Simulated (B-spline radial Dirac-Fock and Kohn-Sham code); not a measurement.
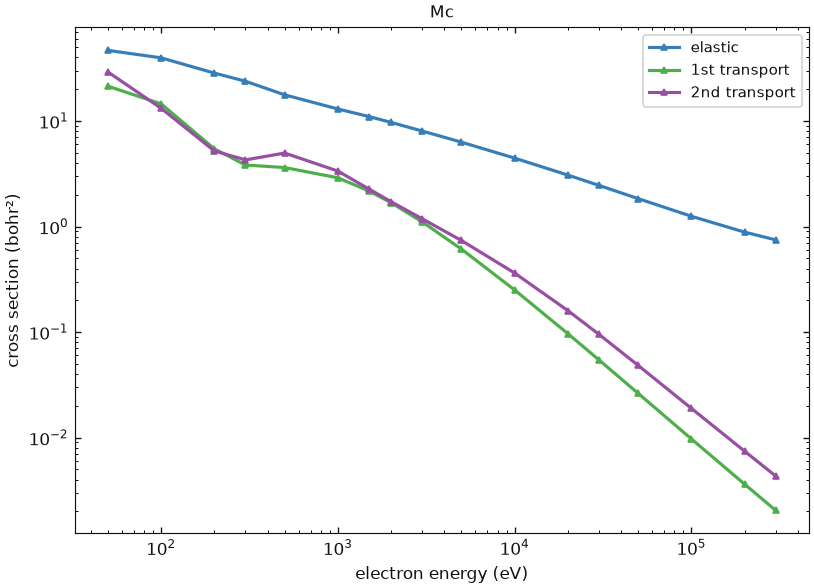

Integrated elastic and transport cross sections for electrons against energy. Species: the moscovium atom. Computed with a B-spline radial atomic code: Dirac partial waves in the static Dirac–Fock field with Furness–McCarthy exchange, no polarisation or absorption.

> What are the elastic and first transport cross sections at 50.0 keV?

1.84 and 0.0262 bohr².

> Why does the transport cross section fall faster?

It weights each event by 1 − cos θ, and fast electrons are deflected by small angles: at 300 keV it is 370 times smaller than the elastic one.
